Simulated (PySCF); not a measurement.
## Electronic structure of C₅H₁₀N₂Si₂ (SMILES C#C[SiH2]NCC[SiH2]C#N) in real space

```xyz
19

C     2.0796    1.5392    1.3753
C     2.1382    0.5013    0.7700
Si    2.1403   -1.0985   -0.1813
N     0.5789   -1.6184   -0.6940
C    -0.2051   -0.9146   -1.6761
C    -0.7883    0.4143   -1.1797
Si   -1.8318    0.2264    0.3951
C    -2.6522    1.8795    0.6860
N    -3.1561    2.8918    0.8687
H     2.0433    2.4486    1.9045
H     2.6121   -2.1631    0.7036
H     2.9195   -0.8898   -1.4039
H    -0.0022   -2.0791   -0.0102
H    -1.0198   -1.5654   -2.0129
H     0.4447   -0.7199   -2.5350
H    -1.3848    0.8516   -1.9834
H     0.0365    1.1030   -0.9836
H    -2.9181   -0.7454    0.2125
H    -1.0445   -0.0522    1.5984
```

Geometry: GFN2-xTB.

The calculation used PBE0/pcSseg-1, SCF density, gas phase, non-relativistic (PySCF).

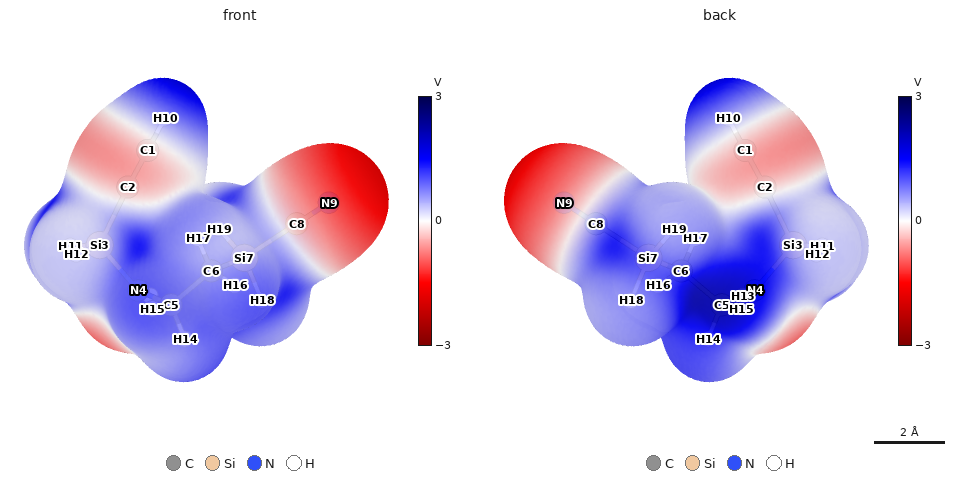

Figure 1. The molecular electrostatic potential painted on the density surface at 0.002 e/bohr³, seen from the front and from behind; the colour scale runs from red (negative) to blue (positive).

Describe the electrostatic potential map.

Answer. The most negative region (about −1.8 V) lies over N9, the most positive (about +2.1 V) over Si7 and H13. N9 is a likely acceptor of a hydrogen bond.

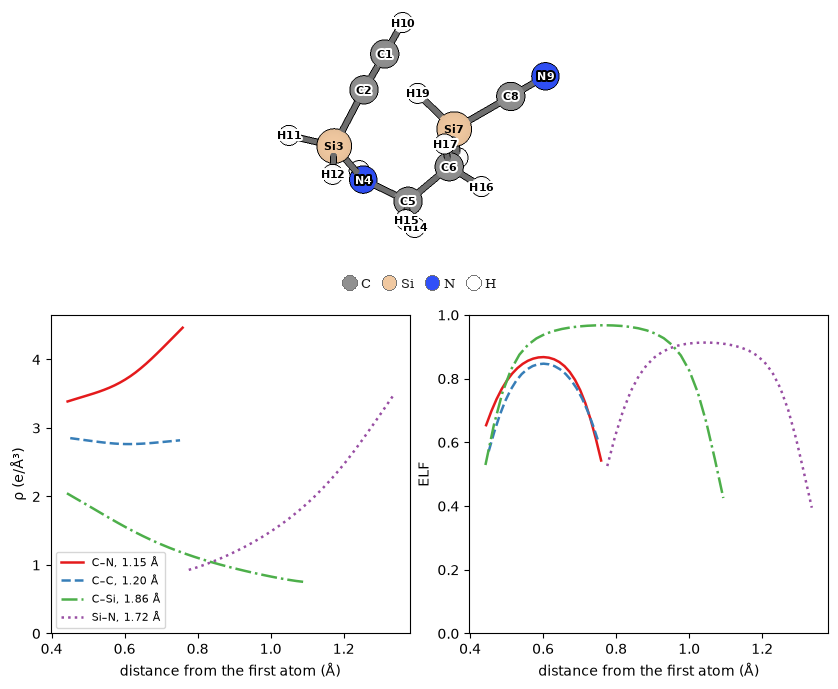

Figure 2. Electron density and ELF along straight lines between neighbouring atoms. The curves leave out the atomic cores. The structure is drawn too.

Compare the contacts.

Answer. C–N (1.15 Å): the density is about 3.6 e/Å³ at the midpoint; the ELF peaks at about 0.85 between the atoms: a short, multiple covalent bond.
C–C (1.20 Å): ρ at the midpoint is about 2.8 e/Å³; the ELF peaks at about 0.85 between the atoms: a multiple bond.
C–Si (1.86 Å): ρ is about 0.91 e/Å³ halfway; the ELF peaks at about 0.95 between the atoms (a shared electron pair).
Si–N (1.72 Å): ρ at the midpoint is about 1.1 e/Å³; the ELF peaks at about 0.90 between the atoms (a shared but strongly polarised pair).

Timing: the PBE0/pcSseg-1 NMR shielding run behind this (19 atoms in its input) took 56 s (wall time) on one thread of Arm Neoverse V2, with a peak memory of 1 GiB. The host was shared with other jobs, which can slow a run.
